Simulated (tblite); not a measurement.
**C2H8NiP2: relaxed scan**

System: C2H8NiP2 (Ni(PH3)2(C2H2)), SMILES [PH3]->[Ni]1(<-[PH3])<-[CH]#[CH]->1.
Method: GFN2-xTB relaxed scan under a harmonic restraint, gas phase (tblite 0.8.0).

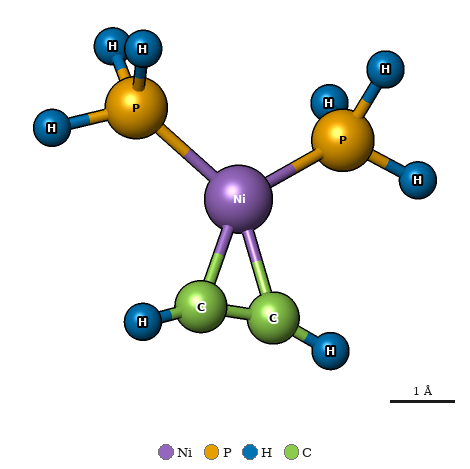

Figure 1. The structure (ball-and-stick view, seen at a tilt). Sticks mark near contacts.

## Input
```
{"job": {"xc": "GFN2-xTB", "basis": "xTB", "coordinate": [["t", [1, 0, [9, 10], 9], 0.5], ["t", [5, 0, [9, 10], 9], 0.5]], "kind": "drive"}, "charge": 0, "multiplicity": 1}
Ni    -0.163642    -0.291320     0.005369
P      1.990617    -0.071513     0.155348
H      2.911409    -1.102192     0.288244
H      2.567722     0.683255     1.165871
H      2.716477     0.556693    -0.846054
P     -1.108874     1.649364    -0.229189
H     -0.556478     2.683955    -0.970553
H     -1.315207     2.444913     0.887911
H     -2.386586     1.870045    -0.725110
C     -1.623305    -1.615446     0.016743
C     -0.548193    -2.216325     0.167098
H     -2.675312    -1.484880    -0.087443
H      0.112106    -3.040924     0.304217
```

The first line tells a small driver script what to run in tblite; the rest is the geometry in Å.

Hardware: 1 CPU thread, shared host.

Run as:
```bash
OMP_NUM_THREADS=1 python <driver script> task.json out
```

## What the program printed
```
point  coordinate     E/eV
  0    -74.700     -493.93666
  1    -60.000     -493.86621
  2    -45.200     -493.76675
  3    -30.100     -493.66211
  4    -14.700     -493.58309
  5      0.800     -493.55411
  6     16.200     -493.58209
  7     31.600     -493.65909
  8     46.700     -493.76378
  9     61.500     -493.86474
 10     76.200     -493.93533
 11     90.800     -493.96108
```

## Key numbers

| quantity | value |
| --- | --- |
| outcome | converged |
| wall time | 2.3 s |
| peak memory | 0.18 GiB |

Hardware: one thread of Arm Neoverse V2. The machine was shared with other jobs.
